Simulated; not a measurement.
# 96-atom supercell of wurtzite AlN with displaced atoms

How much do forces and the gap depend on the functional when the atoms are displaced? Levels: PBEsol, HSE06 and r²SCAN.

Program: an electronic-structure code, PAW, plane waves. These are calculated values, not measurements.

## Step 1: Starting point

96 atoms (48 Al, 48 N); a = 9.341 Å, b = 10.787 Å, c = 9.967 Å, α = 90.00°, β = 90.00°, γ = 90.00°. All atoms were shaken off their sites by about 0.12 Å along each axis.

Plan of the steps: (2) PBEsol single point at the single k point (¼, ¼, ¼), on 7 threads; (3) HSE06 single point at the single k point (¼, ¼, ¼), on 7 threads; (4) r²SCAN single point at the single k point (¼, ¼, ¼), on 7 threads.

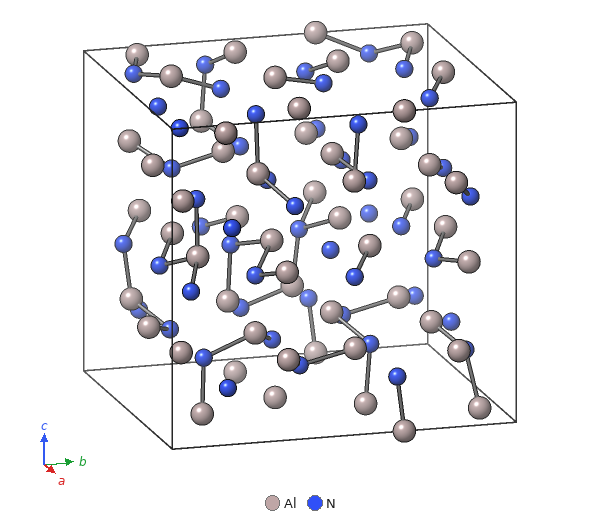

The starting cell, seen slightly off an axis (aluminium light grey, nitrogen blue). Atoms on faces are repeated.

## Step 2: PBEsol on the given atoms

Contents of in.yaml:

```yaml
crystal:
  lattice:
    - [9.341448, 0.000000, 0.000000]
    - [0.000000, 10.786575, 0.000000]
    - [0.000000, 0.000000, 9.967057]
  atoms:
    - { symbol: Al, position: [0.173788, 0.093937, 0.259270] }
    - { symbol: Al, position: [0.169897, 0.089372, 0.752144] }
    - { symbol: Al, position: [0.981706, 0.342316, 0.246187] }
    - { symbol: Al, position: [0.007572, 0.339883, 0.753881] }
    - { symbol: Al, position: [0.480653, 0.065585, 0.248789] }
    - { symbol: Al, position: [0.492514, 0.074006, 0.756594] }
    - { symbol: Al, position: [0.336225, 0.332418, 0.272623] }
    - { symbol: Al, position: [0.332895, 0.319668, 0.741059] }
    - { symbol: Al, position: [0.156103, 0.566284, 0.256979] }
    - { symbol: Al, position: [0.168817, 0.603455, 0.733441] }
    - { symbol: Al, position: [0.993195, 0.834898, 0.236002] }
    - { symbol: Al, position: [0.960672, 0.835820, 0.753194] }
    - { symbol: Al, position: [0.812490, 0.073934, 0.249791] }
    - { symbol: Al, position: [0.845950, 0.069974, 0.731913] }
    - { symbol: Al, position: [0.651854, 0.330746, 0.250243] }
    - { symbol: Al, position: [0.668881, 0.334583, 0.751487] }
    - { symbol: Al, position: [0.507228, 0.590034, 0.258040] }
    - { symbol: Al, position: [0.514673, 0.590198, 0.754715] }
    - { symbol: Al, position: [0.329978, 0.830891, 0.241066] }
    - { symbol: Al, position: [0.325838, 0.839484, 0.735375] }
    - { symbol: Al, position: [0.828443, 0.575458, 0.224930] }
    - { symbol: Al, position: [0.857372, 0.565811, 0.755538] }
    - { symbol: Al, position: [0.676574, 0.836536, 0.248545] }
    - { symbol: Al, position: [0.665009, 0.834236, 0.736562] }
    - { symbol: Al, position: [0.020668, 0.157110, 0.492695] }
    - { symbol: Al, position: [0.003475, 0.154848, 0.975531] }
    - { symbol: Al, position: [0.349025, 0.167936, 0.501135] }
    - { symbol: Al, position: [0.318682, 0.172293, 0.984138] }
    - { symbol: Al, position: [0.155340, 0.406993, 0.484761] }
    - { symbol: Al, position: [0.152044, 0.401405, 0.999528] }
    - { symbol: Al, position: [0.010536, 0.668964, 0.504272] }
    - { symbol: Al, position: [0.000565, 0.674412, 0.000310] }
    - { symbol: Al, position: [0.646271, 0.164956, 0.500892] }
    - { symbol: Al, position: [0.680193, 0.169248, 0.017540] }
    - { symbol: Al, position: [0.516454, 0.413600, 0.499401] }
    - { symbol: Al, position: [0.497435, 0.428323, 0.002465] }
    - { symbol: Al, position: [0.315091, 0.663397, 0.498942] }
    - { symbol: Al, position: [0.329105, 0.654498, 0.993260] }
    - { symbol: Al, position: [0.166352, 0.912965, 0.500404] }
    - { symbol: Al, position: [0.165375, 0.911968, 0.988809] }
    - { symbol: Al, position: [0.816632, 0.381065, 0.475520] }
    - { symbol: Al, position: [0.847927, 0.407998, 0.992976] }
    - { symbol: Al, position: [0.690319, 0.653999, 0.505134] }
    - { symbol: Al, position: [0.659402, 0.649467, 0.004418] }
    - { symbol: Al, position: [0.500419, 0.923038, 0.494869] }
    - { symbol: Al, position: [0.519769, 0.911697, 0.983649] }
    - { symbol: Al, position: [0.811849, 0.910733, 0.462641] }
    - { symbol: Al, position: [0.845801, 0.932933, 0.012626] }
    - { symbol: N, position: [0.002600, 0.160649, 0.178083] }
    - { symbol: N, position: [0.991196, 0.176003, 0.673902] }
    - { symbol: N, position: [0.331133, 0.165459, 0.197057] }
    - { symbol: N, position: [0.312321, 0.175054, 0.693997] }
    - { symbol: N, position: [0.168381, 0.412571, 0.203595] }
    - { symbol: N, position: [0.160819, 0.413124, 0.706280] }
    - { symbol: N, position: [0.997310, 0.654539, 0.171018] }
    - { symbol: N, position: [0.020039, 0.671765, 0.704550] }
    - { symbol: N, position: [0.658640, 0.179305, 0.187137] }
    - { symbol: N, position: [0.658545, 0.157383, 0.684843] }
    - { symbol: N, position: [0.522576, 0.413112, 0.191144] }
    - { symbol: N, position: [0.500898, 0.404632, 0.685120] }
    - { symbol: N, position: [0.312106, 0.670712, 0.194282] }
    - { symbol: N, position: [0.361087, 0.656733, 0.691788] }
    - { symbol: N, position: [0.142106, 0.925899, 0.191568] }
    - { symbol: N, position: [0.162834, 0.905423, 0.694360] }
    - { symbol: N, position: [0.842146, 0.410707, 0.189158] }
    - { symbol: N, position: [0.818944, 0.403336, 0.681264] }
    - { symbol: N, position: [0.652384, 0.664750, 0.188057] }
    - { symbol: N, position: [0.669572, 0.655174, 0.703710] }
    - { symbol: N, position: [0.489460, 0.942410, 0.193964] }
    - { symbol: N, position: [0.513563, 0.912659, 0.683036] }
    - { symbol: N, position: [0.817212, 0.898959, 0.190835] }
    - { symbol: N, position: [0.851104, 0.904975, 0.676962] }
    - { symbol: N, position: [0.167907, 0.072740, 0.431603] }
    - { symbol: N, position: [0.160369, 0.104303, 0.958727] }
    - { symbol: N, position: [0.008103, 0.338741, 0.424231] }
    - { symbol: N, position: [0.014856, 0.349542, 0.930705] }
    - { symbol: N, position: [0.512277, 0.088623, 0.446914] }
    - { symbol: N, position: [0.505690, 0.085795, 0.942084] }
    - { symbol: N, position: [0.357660, 0.334901, 0.453982] }
    - { symbol: N, position: [0.319033, 0.316427, 0.932625] }
    - { symbol: N, position: [0.157319, 0.585255, 0.432107] }
    - { symbol: N, position: [0.167936, 0.601143, 0.925441] }
    - { symbol: N, position: [0.004474, 0.828479, 0.423019] }
    - { symbol: N, position: [0.017690, 0.824686, 0.926808] }
    - { symbol: N, position: [0.814914, 0.101930, 0.438593] }
    - { symbol: N, position: [0.798739, 0.073367, 0.947784] }
    - { symbol: N, position: [0.670660, 0.326200, 0.435191] }
    - { symbol: N, position: [0.660975, 0.330254, 0.935814] }
    - { symbol: N, position: [0.507733, 0.586606, 0.452905] }
    - { symbol: N, position: [0.501024, 0.568054, 0.973654] }
    - { symbol: N, position: [0.315817, 0.841676, 0.458361] }
    - { symbol: N, position: [0.329939, 0.847137, 0.952932] }
    - { symbol: N, position: [0.821666, 0.576065, 0.446275] }
    - { symbol: N, position: [0.818818, 0.587357, 0.921050] }
    - { symbol: N, position: [0.652691, 0.849311, 0.439427] }
    - { symbol: N, position: [0.676076, 0.831504, 0.947621] }
  symmetry: { detect: false }
kpoints:
  mp_grid: { grid: [1, 1, 1], shift: [0.25, 0.25, 0.25] }
hamiltonian:
  xc: pbesol
scf:
  occupations: { method: fermi_dirac, width: 0.01 }
output:
  forces: true
  eigenvalues: true
  stress: true
  populations: true
  eigenstates: { kpoints: [[0.25, 0.25, 0.25]], e_range: [-6.0, 6.0], localisation: true }
```

The log of this run was not kept. Its report gave:

| item | value |
| --- | --- |
| plane waves | 19611 |
| k points | 1 |
| bands | 288 |
| electrons | 384 |
| SCF iterations | 7 |
| free energy (eV) | -43439.8138 |
| E at zero smearing (eV) | -43439.8138 |
| Fermi energy (eV) | 9.063 |
| largest force (eV/Å) | 20.975 on atom 69 |
| pressure (GPa) | 13.21 |

It took 34 s on 7 threads, shared host; peak memory 2.4 GiB.

At the single k point (¼, ¼, ¼) the filled levels end at 7.470 eV and the empty ones begin at 10.656 eV, a spacing of 3.19 eV.

Frontier states and how far they spread:

| level (eV) | spin | filling | atoms sharing it | main element | its share | largest atom |
| --- | --- | --- | --- | --- | --- | --- |
| -0.42 | both | 2.00 | 32.4 | N | 0.84 | – |
| -0.38 | both | 2.00 | 25.2 | N | 0.84 | – |
| -0.30 | both | 2.00 | 29.3 | N | 0.85 | – |
| -0.24 | both | 2.00 | 19.4 | N | 0.85 | N82 (0.15) |
| -0.18 | both | 2.00 | 16.9 | N | 0.85 | N58 (0.18) |
| -0.07 | both | 2.00 | 13.4 | N | 0.85 | N49 (0.20) |
| 0.00 | both | 2.00 | 10.0 | N | 0.85 | N78 (0.27) |
| 3.19 | both | 0.00 | 17.7 | N | 0.50 | Al14 (0.12) |

Forces on the displaced atoms, rms: Al 7.10, N 6.75 eV/Å; the largest is 20.98 eV/Å.

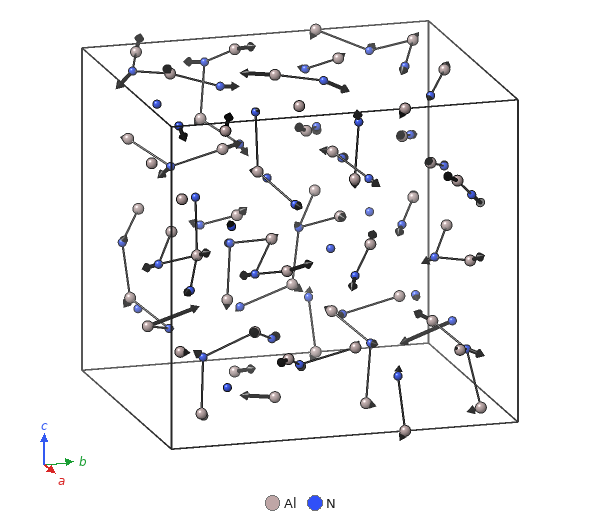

Forces as black arrows, 0.09 Å for 1 eV/Å.

## Step 3: Single point with HSE06

in.yaml, as its differences from that of step 2:

```diff
@@ -106,3 +106,3 @@
 hamiltonian:
-  xc: pbesol
+  xc: hse06
 scf:
@@ -112,3 +112,2 @@
   eigenvalues: true
-  stress: true
   populations: true
```

Only the run's report was kept, not its log:

| item | value |
| --- | --- |
| plane waves | 19611 |
| k points | 1 |
| bands | 288 |
| electrons | 384 |
| SCF iterations | 15 |
| outer exchange loops | 2 |
| free energy (eV) | -44338.2384 |
| E at zero smearing (eV) | -44338.2384 |
| Fermi energy (eV) | 8.940 |
| largest force (eV/Å) | 21.314 on atom 69 |

Wall time 4.8 min (7 threads, shared host); peak memory 5.2 GiB.

At the single k point (¼, ¼, ¼) the filled levels end at 6.693 eV and the empty ones begin at 11.186 eV, a spacing of 4.49 eV.

The states next to the gap (eigenstates.tsv), from the top filled level:

| level (eV) | spin | filling | atoms sharing it | main element | its share | largest atom |
| --- | --- | --- | --- | --- | --- | --- |
| -0.44 | both | 2.00 | 31.3 | N | 0.84 | – |
| -0.39 | both | 2.00 | 25.4 | N | 0.84 | N54 (0.11) |
| -0.31 | both | 2.00 | 29.5 | N | 0.85 | – |
| -0.25 | both | 2.00 | 18.0 | N | 0.85 | N82 (0.15) |
| -0.18 | both | 2.00 | 16.1 | N | 0.85 | N58 (0.18) |
| -0.07 | both | 2.00 | 12.6 | N | 0.85 | N49 (0.20) |
| 0.00 | both | 2.00 | 10.5 | N | 0.85 | N78 (0.26) |
| 4.49 | both | 0.00 | 17.0 | Al | 0.52 | Al14 (0.13) |

Root-mean-square force by element: Al 7.25, N 6.92 eV/Å; the largest is 21.31 eV/Å.

Against PBEsol, the force components have a slope of 1.023 and differ by 0.133 eV/Å rms.

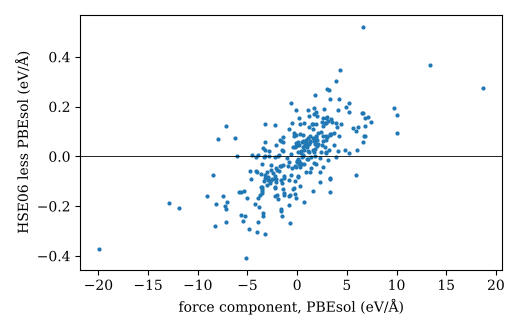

Change of each force component from PBEsol to HSE06.

## Step 4: Single point with r²SCAN

in.yaml, as its differences from that of step 3:

```diff
@@ -106,3 +106,3 @@
 hamiltonian:
-  xc: hse06
+  xc: r2scan
 scf:
```

Only the run's report was kept, not its log:

| item | value |
| --- | --- |
| plane waves | 25509 |
| k points | 1 |
| bands | 288 |
| electrons | 384 |
| SCF iterations | 9 |
| free energy (eV) | -44519.2588 |
| E at zero smearing (eV) | -44519.2588 |
| Fermi energy (eV) | 9.249 |
| largest force (eV/Å) | 21.296 on atom 69 |

It took 45 s on 7 threads, shared host; peak memory 4 GiB.

Top filled level 7.372 eV, lowest empty level 11.125 eV: 3.75 eV apart at the single k point (¼, ¼, ¼).

The states next to the gap (eigenstates.tsv), from the top filled level:

| level (eV) | spin | filling | atoms sharing it | main element | its share | largest atom |
| --- | --- | --- | --- | --- | --- | --- |
| -0.44 | both | 2.00 | 30.4 | N | 0.84 | – |
| -0.40 | both | 2.00 | 24.8 | N | 0.84 | N54 (0.10) |
| -0.32 | both | 2.00 | 28.1 | N | 0.85 | – |
| -0.26 | both | 2.00 | 18.0 | N | 0.85 | N82 (0.16) |
| -0.19 | both | 2.00 | 15.5 | N | 0.85 | N58 (0.19) |
| -0.08 | both | 2.00 | 11.7 | N | 0.85 | N49 (0.22) |
| 0.00 | both | 2.00 | 9.5 | N | 0.85 | N78 (0.28) |
| 3.75 | both | 0.00 | 16.6 | Al | 0.51 | Al14 (0.13) |

Forces on the displaced atoms, rms: Al 7.26, N 6.92 eV/Å; the largest is 21.30 eV/Å.

Against PBEsol, the force components have a slope of 1.023 and differ by 0.129 eV/Å rms.

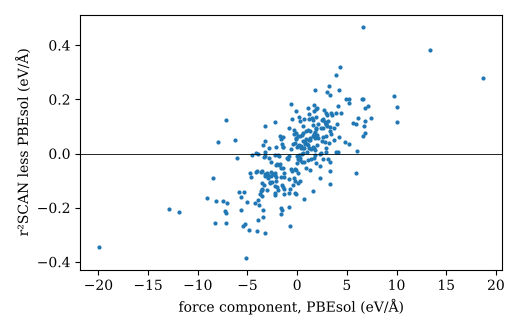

Change of each force component from PBEsol to r²SCAN.

## Step 5: What came out

| level | time | top filled to lowest empty (eV) | pressure (GPa) | force change (eV/Å rms) |
| --- | --- | --- | --- | --- |
| PBEsol | 34 s (7 CPU threads) | 3.19 | 13.21 | 0 |
| HSE06 | 4.8 min (7 CPU threads) | 4.49 | - | 0.133 |
| r²SCAN | 45 s (7 CPU threads) | 3.75 | - | 0.129 |

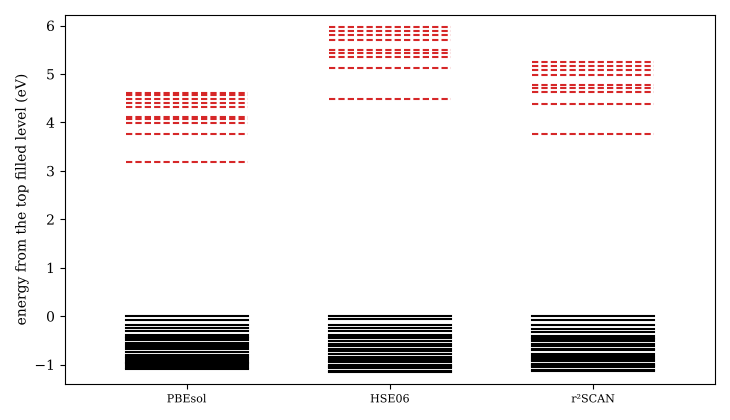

Levels near the gap by PBEsol, HSE06, r²SCAN: filled black, empty red and dashed.

**What this shows.** At the same k points, PBEsol gives a spacing 1.31 eV smaller and r²SCAN gives a spacing 0.74 eV smaller than the 4.49 eV of HSE06. Exact exchange costs time: HSE06 ran about 8.6 times as long as PBEsol on the same kind of device. HSE06 forces are 2 % stiffer than those of PBEsol by the slope, and differ by 0.13 eV/Å rms. With one k point the spacing samples only the states that fold onto it, so it can exceed the gap over the zone.
